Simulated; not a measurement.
# Honeycomb PbTe monolayer in a perpendicular field

Aim: how the honeycomb PbTe monolayer screens a field along its normal, and what the field does to its bands. A positive field points along +c.

Method: plane-wave DFT, PBE-D3(BJ), built-in PAW (set soft_1); PAW set soft_1.

**1. The starting structure**

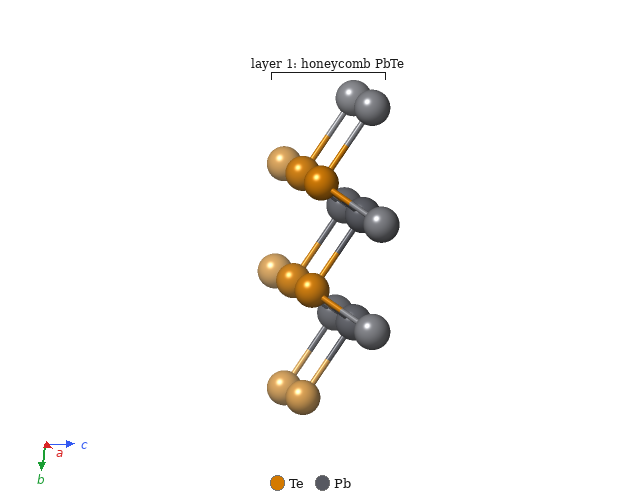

The cell as given, from the side, with the c axis across the page (tellurium orange, lead dark grey). 2×2×1 cells are drawn. Some periodic images of atoms are drawn too.

The cell holds 2 atoms: 1 Te and 1 Pb. Cell: a = 4.290 Å, b = 4.290 Å, c = 34.400 Å, α = 90.0°, β = 90.0°, γ = 120.0°. Vacuum lies along c.

**2. Relaxing the slab**

The starting cell is a guess, so the in-plane lattice and the atoms are relaxed first, with the slab cut off from its images along the normal.

input.yaml

```yaml
crystal:
  lattice:
    - [4.29, 0.0, 0.0]
    - [-2.145, 3.7152489822, 0.0]
    - [0.0, 0.0, 34.3999999991]
  atoms:
    - { symbol: Te, position: [0.6666666667, 0.3333333333, 0.4752906977] }
    - { symbol: Pb, position: [0.3333333333, 0.6666666667, 0.5247093023] }
  periodic: [true, true, false]
kpoints:
  mp_grid: { grid: [12, 12, 1] }
hamiltonian:
  xc: pbe
  dispersion: d3bj
  pseudopotentials: { kind: paw, paw: { folder: soft_1 } }
scf:
  occupations: { method: fermi_dirac, width: 0.05 }
  convergence: { dr2_threshold: 1.0e-09 }
relax:
  f_tol: 0.004
  max_steps: 90
  cell: {}
output:
  write_potential: true
  write_density: true
  volumetric_format: npy
```

Launch:

```console
dft run input.yaml --threads 2 --pin off --max-ram 3072MiB --backend cpu --events-out ev --progress --plain --runs-dir out
```

Numbers of over 12 decimals in the logs are rounded to 6 here.

What it wrote:

```text
Warning: relax.cell: scf.convergence.dr2_threshold = 1e-9 eV is looser than the 1.4610271025e-10 eV advised for a relaxation that steers and ends on the stress (1e-10 eV for each atom of the cell: 2, times the square of relax.cell.stress_2d_tol = 0.05 N/m over 11.7 Å (the atoms' height at the walk's start and 5 Å past either face), 4.274e-2 GPa, over a crystal's default 0.05). What an SCF threshold leaves in a stress goes as its square root, and in the free energy as the threshold itself, and one threshold admits the most on a small cell: [figures from the program's tests cut] Set scf.convergence.dr2_threshold to 1.4610271025e-10 eV or tighter. [rest of the remark cut]
Engine: dft, aarch64-unknown-linux-gnu
Pseudopotentials: kind: paw
Pseudopotential: Te, paw, valence charge 16, recommended cutoff 420 eV (normal), soft_1/Te.paw
Pseudopotential: Pb, paw, valence charge 14, recommended cutoff 420 eV (normal), soft_1/Pb.paw
Functional definition: PBE
  parameter kappa = 0.804
  parameter beta = 0.066725
  exchange = pbe_x(kappa = kappa, mu = beta*pi^2/3)
  correlation = pbe_c(beta = beta)
Crystal: 2 atoms, lattice volume = 548.282 Å³
Basis set: ecut = 420 eV, 10669 PW (Γ), exchange–correlation on 60×60×480 points (8 copies of the dense FFT grid, shifted against one another)
Bands: 19, of which v1, the nominal top of the filled ones, is band 15 counted from 1 (14 counted from 0)
Symmetry: 6 space group operations
Space group: P3m1 (ITA 156), of the structure as read, at distance tolerance 8.2e-5 Å
k-points: 19 of 144 (time reversal used)
Non-local potential: Te, projectors of the file, l = 0: 2, l = 1: 2, l = 2: 2, l = 3: 1
Non-local potential: Pb, projectors of the file, l = 0: 2, l = 1: 2, l = 2: 2, l = 3: 1
PAW form: soft (Blöchl's): semilocal exchange-correlation on the pseudo side does not see the compensation charge
PAW one-centre angular grid: Te, 590 points (default); XC on 64 Gauss nodes
PAW one-centre angular grid: Pb, 590 points (default); XC on 64 Gauss nodes
Initial density: superposition of atomic densities (neutral atoms: chi_scale 0, normalization atom)
Initial wavefunctions: pseudopotential atomic-orbital guess
Functional: x = pbe(κ = 0.804, μ = 0.219515), c = pbe(β = 0.066725)
SCF iter   1: F=—  HF=-18889.913174 eV  |F-HF|=—  |Δ(HF+E_count)|=         —  Δρ=7.21e-3  dr2=1.46e0  ethr=3.10e-3  ⟨swp⟩=14.6  Hψ=3218  notcnv=0
preconditioner: auto → Resta (q_TF=auto, 1.681 Å⁻¹)  ε∞=1.3  [insulator: Δε(μ)=2.187 eV  Ē_g=14.045 eV  σ=0.050 eV  W_gap=1.00  n_scr=18 (ndim 8)  ℏωp=7.1 eV  f_vac=0.809  D(μ)=0.00/eV (n_scr^D=0)  ε∞_Penn≈1.3  vacuum switching on, ρ_ref=1.4e-2 e/Å³]
SCF iter   2: F=—  HF=-18890.481350 eV  |F-HF|=—  |Δ(HF+E_count)|=   5.68e-1  Δρ=1.07e-2  dr2=7.83e0  ethr=3.10e-3  ⟨swp⟩=6.3  Hψ=1033  notcnv=0  recentre
SCF iter   3: F=—  HF=-18889.748800 eV  |F-HF|=—  |Δ(HF+E_count)|=   7.33e-1  Δρ=4.32e-3  dr2=3.76e-1  ethr=3.10e-3  ⟨swp⟩=5.4  Hψ=963  notcnv=0
SCF iter   4: F=—  HF=-18889.701052 eV  |F-HF|=—  |Δ(HF+E_count)|=   4.77e-2  Δρ=2.17e-3  dr2=2.58e-2  ethr=1.25e-3  ⟨swp⟩=3.2  Hψ=569  notcnv=0
SCF iter   5: F=—  HF=-18889.701461 eV  |F-HF|=—  |Δ(HF+E_count)|=   4.09e-4  Δρ=5.24e-4  dr2=7.99e-3  ethr=8.59e-5  ⟨swp⟩=4.4  Hψ=862  notcnv=0
SCF iter   6: F=—  HF=-18889.700567 eV  |F-HF|=—  |Δ(HF+E_count)|=   8.95e-4  Δρ=1.91e-4  dr2=8.17e-4  ethr=2.66e-5  ⟨swp⟩=1.8  Hψ=450  notcnv=0
SCF iter   7: F=—  HF=-18889.700548 eV  |F-HF|=—  |Δ(HF+E_count)|=   1.87e-5  Δρ=5.05e-5  dr2=1.73e-5  ethr=2.72e-6  ⟨swp⟩=2.3  Hψ=465  notcnv=0
SCF iter   8: F=—  HF=-18889.700547 eV  |F-HF|=—  |Δ(HF+E_count)|=   4.06e-7  Δρ=2.30e-5  dr2=1.44e-5  ethr=5.78e-8  ⟨swp⟩=3.1  Hψ=723  notcnv=0
SCF iter   9: F=—  HF=-18889.700549 eV  |F-HF|=—  |Δ(HF+E_count)|=   1.78e-6  Δρ=7.01e-6  dr2=1.59e-6  ethr=4.79e-8  ⟨swp⟩=1.4  Hψ=404  notcnv=0
SCF iter  10: F=—  HF=-18889.700462 eV  |F-HF|=—  |Δ(HF+E_count)|=   8.75e-5  Δρ=1.57e-6  dr2=1.91e-8  ethr=5.29e-9  ⟨swp⟩=2.8  Hψ=580  notcnv=0
SCF iter  11: F=—  HF=-18889.700462 eV  |F-HF|=—  |Δ(HF+E_count)|=   2.51e-9  Δρ=4.56e-7  dr2=1.52e-9  ethr=6.36e-11  ⟨swp⟩=3.4  Hψ=776  notcnv=0
SCF iter  12: F=—  HF=-18889.700462 eV  |F-HF|=—  |Δ(HF+E_count)|=  7.28e-11  Δρ=2.76e-7  dr2=1.51e-9  ethr=3.33e-12  ⟨swp⟩=11.3  Hψ=2504  notcnv=0
SCF iter  13: F=-18889.700462 eV  HF=-18889.700462 eV  |F-HF|=4.07e-10  |Δ(HF+E_count)|=  2.95e-10  Δρ=1.10e-7  dr2=4.09e-10  ethr=3.33e-12  ⟨swp⟩=7.9  Hψ=2246  notcnv=0
SCF 1 converged in 13 iterations: F = -18889.700462 eV  dr2 = 4.09e-10
  greatest PAW one-centre occupation: 0.998 electrons in one spin orbital (limit 2), on the Te atom at site 0 (counted from 0), in its partial waves of l = 2
relax step   1: F+E_penalty+E_count = -18889.70046166 eV  Δ(F+E_penalty+E_count) = +0.000e0 eV  max|allowed force component| = 1.624e-2 eV/Å  Δτ_max = 0.0000 Å  P = -0.197 N/m  Ω = 548.282 Å³  fix = [c, alpha, beta]  reactions: c -0.000 N/m  (13 SCF iters, accepted)
Crystal: 2 atoms, lattice volume = 545.015 Å³
Basis set: ecut = 420 eV, 10585 PW (Γ), exchange–correlation on 60×60×480 points (8 copies of the dense FFT grid, shifted against one another)
Initial density: handed on by an earlier stage of this run
Initial wavefunctions: those handed on with the density
iter 1 solved again at ethr=4.80e-7 eV; its pass at ethr=3.10e-3 eV (dr2=1.44e-4 eV) is discarded
SCF iter   1: F=—  HF=-18889.701649 eV  |F-HF|=—  |Δ(HF+E_count)|=         —  Δρ=1.16e-4  dr2=1.17e-4  ethr=4.80e-7  ⟨swp⟩=4.1  Hψ=2917  notcnv=0
preconditioner: auto → Resta (q_TF=auto, 1.683 Å⁻¹)  ε∞=1.3  [insulator: Δε(μ)=1.638 eV  Ē_g=13.921 eV  σ=0.050 eV  W_gap=1.00  n_scr=18 (ndim 8)  ℏωp=7.1 eV  f_vac=0.818  D(μ)=0.00/eV (n_scr^D=0)  ε∞_Penn≈1.3  vacuum switching on, ρ_ref=1.4e-2 e/Å³]
SCF iter   2: F=—  HF=-18889.701627 eV  |F-HF|=—  |Δ(HF+E_count)|=   2.24e-5  Δρ=7.35e-5  dr2=1.07e-4  ethr=3.90e-7  ⟨swp⟩=2.3  Hψ=522  notcnv=0
SCF iter   3: F=—  HF=-18889.701642 eV  |F-HF|=—  |Δ(HF+E_count)|=   1.46e-5  Δρ=6.12e-5  dr2=2.22e-4  ethr=3.56e-7  ⟨swp⟩=3.6  Hψ=605  notcnv=0
SCF iter   4: F=—  HF=-18889.701616 eV  |F-HF|=—  |Δ(HF+E_count)|=   2.61e-5  Δρ=2.18e-5  dr2=1.85e-6  ethr=3.56e-7  ⟨swp⟩=2.1  Hψ=408  notcnv=0
SCF iter   5: F=—  HF=-18889.701521 eV  |F-HF|=—  |Δ(HF+E_count)|=   9.51e-5  Δρ=5.89e-6  dr2=2.98e-7  ethr=6.17e-9  ⟨swp⟩=3.7  Hψ=766  notcnv=0
SCF iter   6: F=—  HF=-18889.701520 eV  |F-HF|=—  |Δ(HF+E_count)|=   4.71e-8  Δρ=1.43e-6  dr2=1.34e-8  ethr=9.93e-10  ⟨swp⟩=2.1  Hψ=559  notcnv=0
SCF iter   7: F=—  HF=-18889.701520 eV  |F-HF|=—  |Δ(HF+E_count)|=   3.42e-9  Δρ=4.14e-7  dr2=1.61e-9  ethr=4.48e-11  ⟨swp⟩=2.9  Hψ=592  notcnv=0
SCF iter   8: F=-18889.701520 eV  HF=-18889.701520 eV  |F-HF|=1.27e-10  |Δ(HF+E_count)|=  3.46e-10  Δρ=1.52e-7  dr2=2.19e-10  ethr=3.33e-12  ⟨swp⟩=10.3  Hψ=2415  notcnv=0
SCF 2 converged in 8 iterations: F = -18889.701520 eV  dr2 = 2.19e-10
relax step   2: F+E_penalty+E_count = -18889.70152046 eV  Δ(F+E_penalty+E_count) = -1.059e-3 eV  max|allowed force component| = 3.485e-2 eV/Å  Δτ_max = 0.0068 Å  P = -0.181 N/m  Ω = 545.015 Å³  energy of the carried Pulay correction = +6.463e-5 eV  fix = [c, alpha, beta]  reactions: c -0.000 N/m  (8 SCF iters, accepted)
Crystal: 2 atoms, lattice volume = 539.511 Å³
Basis set: ecut = 420 eV, 10477 PW (Γ), exchange–correlation on 60×60×480 points (8 copies of the dense FFT grid, shifted against one another)
iter 1 solved again at ethr=5.55e-7 eV; its pass at ethr=3.10e-3 eV (dr2=1.66e-4 eV) is discarded
SCF iter   1: F=—  HF=-18889.702661 eV  |F-HF|=—  |Δ(HF+E_count)|=         —  Δρ=1.08e-4  dr2=1.87e-4  ethr=5.55e-7  ⟨swp⟩=4.5  Hψ=3022  notcnv=0
preconditioner: auto → Resta (q_TF=auto, 1.686 Å⁻¹)  ε∞=1.3  [insulator: Δε(μ)=1.644 eV  Ē_g=13.938 eV  σ=0.050 eV  W_gap=1.00  n_scr=18 (ndim 8)  ℏωp=7.1 eV  f_vac=0.817  D(μ)=0.00/eV (n_scr^D=0)  ε∞_Penn≈1.3  vacuum switching on, ρ_ref=1.4e-2 e/Å³]
SCF iter   2: F=—  HF=-18889.702714 eV  |F-HF|=—  |Δ(HF+E_count)|=   5.30e-5  Δρ=1.04e-4  dr2=7.14e-4  ethr=5.55e-7  ⟨swp⟩=3.2  Hψ=702  notcnv=0  recentre
SCF iter   3: F=—  HF=-18889.702640 eV  |F-HF|=—  |Δ(HF+E_count)|=   7.42e-5  Δρ=5.94e-5  dr2=4.70e-5  ethr=5.55e-7  ⟨swp⟩=3.2  Hψ=591  notcnv=0
SCF iter   4: F=—  HF=-18889.702633 eV  |F-HF|=—  |Δ(HF+E_count)|=   6.80e-6  Δρ=1.61e-5  dr2=1.05e-6  ethr=1.57e-7  ⟨swp⟩=2.2  Hψ=464  notcnv=0
SCF iter   5: F=—  HF=-18889.702544 eV  |F-HF|=—  |Δ(HF+E_count)|=   8.86e-5  Δρ=3.72e-6  dr2=8.21e-8  ethr=3.51e-9  ⟨swp⟩=2.8  Hψ=608  notcnv=0
SCF iter   6: F=—  HF=-18889.702544 eV  |F-HF|=—  |Δ(HF+E_count)|=   3.87e-8  Δρ=9.78e-7  dr2=7.17e-9  ethr=2.74e-10  ⟨swp⟩=3.2  Hψ=692  notcnv=0
SCF iter   7: F=-18889.702544 eV  HF=-18889.702544 eV  |F-HF|=2.11e-10  |Δ(HF+E_count)|=  7.39e-10  Δρ=3.48e-7  dr2=7.43e-10  ethr=3.33e-12  ⟨swp⟩=11.9  Hψ=2694  notcnv=0
SCF 3 converged in 7 iterations: F = -18889.702544 eV  dr2 = 7.43e-10
relax step   3: F+E_penalty+E_count = -18889.70254436 eV  Δ(F+E_penalty+E_count) = -1.024e-3 eV  max|allowed force component| = 2.414e-2 eV/Å  Δτ_max = 0.0042 Å  P = -0.051 N/m  Ω = 539.511 Å³  energy of the carried Pulay correction = +1.750e-4 eV  fix = [c, alpha, beta]  reactions: c -0.000 N/m  (7 SCF iters, accepted)
[...]
relax step   4: F+E_penalty+E_count = -18889.70263925 eV  Δ(F+E_penalty+E_count) = -9.489e-5 eV  max|allowed force component| = 2.338e-4 eV/Å  Δτ_max = 0.0007 Å  P = +0.001 N/m  Ω = 538.307 Å³  energy of the carried Pulay correction = +1.994e-4 eV  fix = [c, alpha, beta]  reactions: c +0.000 N/m  (6 SCF iters, accepted)
Initial wavefunctions: pseudopotential atomic-orbital guess (no wavefunctions were taken with the density)
iter 1 solved again at ethr=1.31e-6 eV; its pass at ethr=3.10e-3 eV (dr2=3.94e-4 eV) is discarded
SCF iter   1: F=—  HF=-18889.702526 eV  |F-HF|=—  |Δ(HF+E_count)|=         —  Δρ=9.95e-6  dr2=1.54e-7  ethr=1.31e-6  ⟨swp⟩=4.7  Hψ=4294  notcnv=0
eigensolver tolerance schedule: the retry pair's looser diagonalisation over-reported the residual by 2560.65 of it (diagonalisation noise at an unbounded share of the residual, at the tolerance the schedule requests for it); recorded, not acted on — ethr = c·dr2/N_el stays at c = 1.0e-1
preconditioner: auto → Resta (q_TF=auto, 1.686 Å⁻¹)  ε∞=1.3  [insulator: Δε(μ)=1.653 eV  Ē_g=13.947 eV  σ=0.050 eV  W_gap=1.00  n_scr=18 (ndim 8)  ℏωp=7.2 eV  f_vac=0.818  D(μ)=0.00/eV (n_scr^D=0)  ε∞_Penn≈1.3  vacuum switching on, ρ_ref=1.4e-2 e/Å³]
SCF iter   2: F=—  HF=-18889.702438 eV  |F-HF|=—  |Δ(HF+E_count)|=   8.78e-5  Δρ=4.83e-6  dr2=7.50e-8  ethr=5.13e-10  ⟨swp⟩=4.9  Hψ=1046  notcnv=0
SCF iter   3: F=—  HF=-18889.702438 eV  |F-HF|=—  |Δ(HF+E_count)|=   2.00e-8  Δρ=2.76e-6  dr2=1.31e-7  ethr=2.50e-10  ⟨swp⟩=2.5  Hψ=662  notcnv=0
SCF iter   4: F=—  HF=-18889.702438 eV  |F-HF|=—  |Δ(HF+E_count)|=  4.00e-10  Δρ=1.92e-6  dr2=7.41e-8  ethr=2.50e-10  ⟨swp⟩=3.4  Hψ=559  notcnv=0
SCF iter   5: F=—  HF=-18889.702438 eV  |F-HF|=—  |Δ(HF+E_count)|=   2.68e-9  Δρ=9.28e-7  dr2=1.25e-8  ethr=2.47e-10  ⟨swp⟩=1.3  Hψ=372  notcnv=0
SCF iter   6: F=-18889.702438 eV  HF=-18889.702438 eV  |F-HF|=2.91e-11  |Δ(HF+E_count)|=  2.18e-11  Δρ=2.45e-7  dr2=3.75e-10  ethr=3.33e-12  ⟨swp⟩=14.6  Hψ=3311  notcnv=0
SCF 5 converged in 6 iterations: F = -18889.702438 eV  dr2 = 3.75e-10
relax step   5: F+E_penalty+E_count = -18889.70243790 eV  Δ(F+E_penalty+E_count) = +2.014e-4 eV  max|allowed force component| = 2.836e-4 eV/Å  Δτ_max = 0.0000 Å  P = +0.001 N/m  Ω = 538.307 Å³  fix = [c, alpha, beta]  reactions: c +0.000 N/m  stress off target by 9.65e-4 N/m on what of the cell is left free  SCF on the basis re-selected at this cell (its energy is not comparable with the rows above)  (6 SCF iters)
basis re-selected at this cell: Δ(F+E_penalty+E_count) = +2.014e-4 eV, ΔP = -0.000 N/m vs the last step (what re-selecting the basis moved, of the pressure what is left beyond the Pulay correction that the steps carried, after the strain that the cell walked since its last selection, with what the two solves' SCF thresholds leave and, on support functions, any second-order correction that the steps lacked; it is no m [...]
WARN: The input density's exchange-correlation potential varies sharply where the density is thin. Do not read a vacuum level from v_tot or v_xc, or from such a field of the output density. On a cell that repeats whose density bears no net charge and no dipole along the vacuum's axis use v_es (v_loc + v_h of the components); under efield.dipole_correction with no amplitude use v_es + v_field, which holds any external [...]
SCF converged after 6 iterations
Free energy (F): -18889.702438 eV
Harris-Foulkes:  -18889.702438 eV  (|F-HF|=2.91e-11)
Internal energy: -18889.702438 eV  (E = F + TS)
E sigma→0 (E₀):  -18889.702438 eV
Fermi energy:    -4.028486 eV
--- Per-component energies (eV) ---
  E_band       = -709.712980
  E_kinetic    = 464.403420
  E_local      = -41651.661415  (includes V_loc(G=0)·N_el)
  E_nonlocal   = 371.372980
  E_hartree    = 20505.429134
  E_xc         = -327.154441
  E_vxc        = -238.279775  (∫ρ·V_xc dr)
  E_paw        = -15064.829534  (= ΣΔE_a)
  E_vpaw       = -666.407171  (= ΣTr[D̂ρ^β])
  E_aug_tail   = 0.000081  (compensation charges beyond the density's cutoff)
  E_ewald      = 16813.160444
  E_disp       = -0.423106  (pairwise vdW)
  E_smearing   = -0.000000  (= −TS)
  E_closure    = 0.000000  (closes the sum)
  Σ components = -18889.702438   (vs F -18889.702438, Δ=0.00e0)
--- Forces (eV/Å), atoms counted from 1 ---
  atom   1  Te     0.00000000    -0.00000000    -0.00028229
  atom   2  Pb     0.00000000    -0.00000000     0.00028495
  max |Σ_I F_I| component: 2.66e-6 eV/Å
--- 2D stress c σ (N/m, compression-positive) ---
        0.000965      -0.000000       0.000000
       -0.000000       0.000965       0.000000
        0.000000       0.000000       0.000000
  P = ½ c Tr σ = 0.0010 N/m
--- Band table (eV; the first three rows and the last of 19) ---
  k-point 0: bands = [... 11 lower, -11.5598, -5.3617, -4.8518, -4.8518, -3.1991, -1.1334, -1.1334, -0.8525]
  k-point 1: bands = [... 11 lower, -11.5657, -5.4857, -5.1899, -4.9550, -2.8771, -1.3662, -1.0553, -0.7529]
  k-point 2: bands = [... 11 lower, -11.6016, -6.2059, -5.2524, -5.2074, -2.7983, -1.4206, -0.9034, -0.4764]
  k-point 18: bands = [... 11 lower, -12.4711, -7.5977, -6.5630, -6.1658, -2.8789, -1.3622, -0.8954, 1.8438]
  the weakly bound empty levels are not read free of the cell's end (no_gap_told)
--- Relaxed structure (4 steps of the walk, 4 accepted, 1 SCFs on fresh bases) ---
  F+E_penalty+E_count = -18889.70243790 eV   max|allowed force component| = 2.836e-4 eV/Å   (the final SCF, on the basis selected at the relaxed cell)
  cell:  # Å, volume = 538.3069 Å³
    - [4.250798, 0.0, 0]
    - [-2.125399, 3.681299, 0]
    - [0, 0, 34.3999999991]
  atoms:
    - { symbol: Te, position: [0.666667, 0.333333, 0.474991] }
    - { symbol: Pb, position: [0.333333, 0.666667, 0.525009] }
```

Elapsed: 54 s, on 2 threads of Arm Neoverse V1, shared host; peak memory 0.7 GiB; 1.8 min of CPU time.

Relaxation path:

```csv
step,energy less that of the first step (eV),largest force component (eV/Å),volume (Å³)
1,0.0000,0.0162,548.28
2,-0.0011,0.0348,545.01
3,-0.0021,0.0241,539.51
4,-0.0022,0.0002,538.31
5*,-0.0020,0.0003,538.31
```

Relaxation steps marked * repeat the geometry before them on a plane-wave basis chosen anew for their cell, so energy and pressure can jump there.

Forces are held to the 6 operations that the run works with; a distortion that breaks them can't arise in this run.

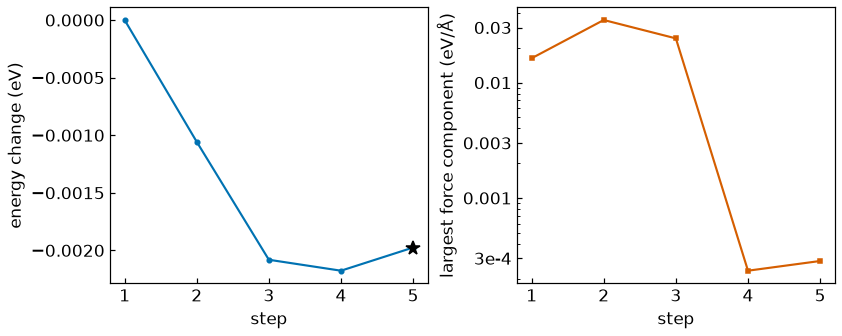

Energy and largest force along the relaxation. Stars mark steps on a basis chosen anew.

```csv
cell as run,before,after,change
a (Å),4.290,4.251,-0.9 %
b (Å),4.290,4.251,-0.9 %
```

The atoms that moved most (Å, along periodic axes as changes of fractional coordinates times the final cell, across vacuum about the mean position):

```csv
atom,dx,dy,dz,length
Te1,0.000,0.000,-0.010,0.010
Pb2,0.000,0.000,0.010,0.010
```

The relaxed structure:

```
Te Pb
1.0
     4.25080    0.00000    0.00000
    -2.12540    3.68130    0.00000
     0.00000    0.00000   34.40000
Te Pb
1 1
Cartesian
  2.1254 1.2271 16.3397
  0.0000 2.4542 18.0603
```

The lattice constant a goes from 4.290 to 4.251 Å.

(Part 1 of 2 ends here.)

[Logs are printed without paths, hosts, clocks, repeated set-up lines and the standing remarks that a program may print on its own settings, such as how far it seeks lower states.]

[Hosts, paths, dates, database ids (printed as entryN), source tags and the programs' standing remarks are cut or masked in the printed files.]

[Maps of the electrostatic potential energy from the program leave out the sawtooth potential of an applied field or a dipole correction, so their vacuum need not be flat; planar profiles and work functions include it.]
